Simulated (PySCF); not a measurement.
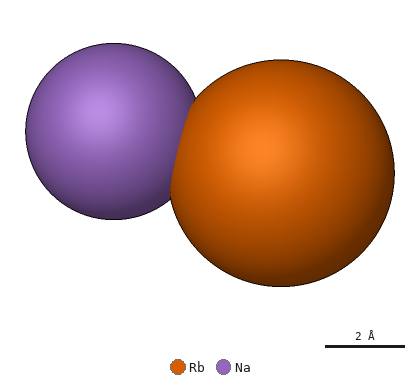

A diatomic species, drawn at its r2SCAN/3-21G (UKS) bond length. Charge +1, doublet. Singly occupied orbitals: σ↑. Program: PySCF 2.14.0; non-relativistic.

Give the equilibrium distance, the harmonic wavenumber and the dissociation energy to ground-configuration atoms with BP86/3-21G (UKS); PBE/3-21G (UKS); PBE0/3-21G (UKS); SCS-MP2/3-21G (UHF); r2SCAN/3-21G (UKS); revPBE/3-21G (UKS).

The species is NaRb⁺.

| level | r_e (Å) | ω_e (cm⁻¹) | D_e (eV) |
| --- | --- | --- | --- |
| BP86/3-21G (UKS) | 4.389 | 65 | 0.42 |
| PBE/3-21G (UKS) | 4.378 | 65 | 0.46 |
| PBE0/3-21G (UKS) | 4.380 | 68 | 0.44 |
| SCS-MP2/3-21G (UHF) | 4.537 | 68 | 0.38 |
| r2SCAN/3-21G (UKS) | 4.395 | 68 | 0.42 |
| revPBE/3-21G (UKS) | 4.444 | 63 | 0.44 |
